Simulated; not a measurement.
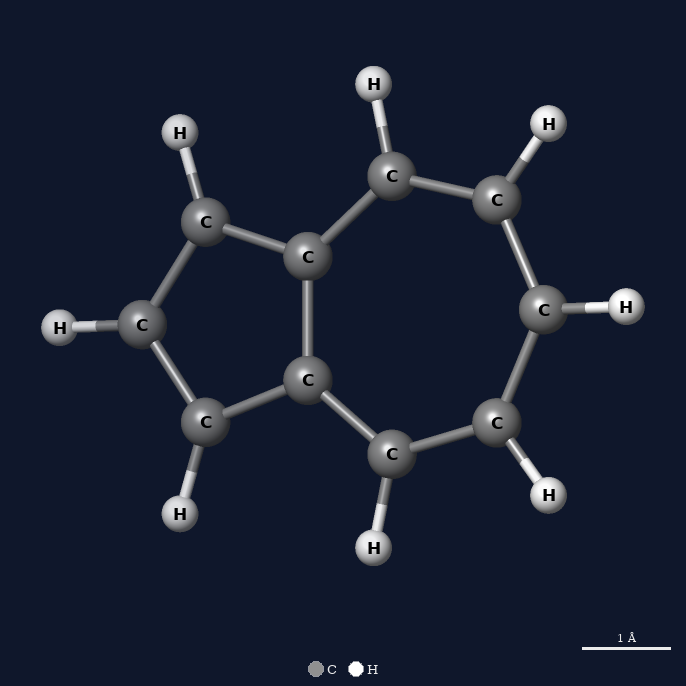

State: charge +1, doublet. Geometry: a fixed input geometry, not necessarily a minimum. Basis: def2-TZVP. Computed at fixed atoms with the program. R, U and RO name restricted, unrestricted and restricted open-shell orbitals; core potentials come with def2 and Stuttgart sets past Kr, some runs use density fitting (about 1 meV), and each entry rests on the lowest determinant that the runs found.

```xyz
18
charge 1, multiplicity 2
C     0.0000    0.7050    0.0000
C    -1.3410    1.1407    0.0000
C    -2.1698    0.0000    0.0000
C    -1.3410   -1.1407    0.0000
C     0.0000   -0.7050    0.0000
C     1.1024    1.5841    0.0000
C     2.4770    1.2704    0.0000
C     3.0888    0.0000    0.0000
C     2.4770   -1.2704    0.0000
C     1.1024   -1.5841    0.0000
H    -1.6763    2.1726    0.0000
H    -3.2548    0.0000    0.0000
H    -1.6763   -2.1726    0.0000
H     0.8609    2.6419    0.0000
H     3.1535    2.1187    0.0000
H     4.1738    0.0000    0.0000
H     3.1535   -2.1187    0.0000
H     0.8609   -2.6419    0.0000
```

Give total energies (hartree) and ⟨S²⟩ of the determinant for RO-PBE0; U-PBE0; U-ωB97X.

```tsv
method	energy (Eh)	⟨S²⟩
RO-PBE0	-385.2312	0.75
U-PBE0	-385.2346	0.78
U-ωB97X	-385.5800	0.81
```
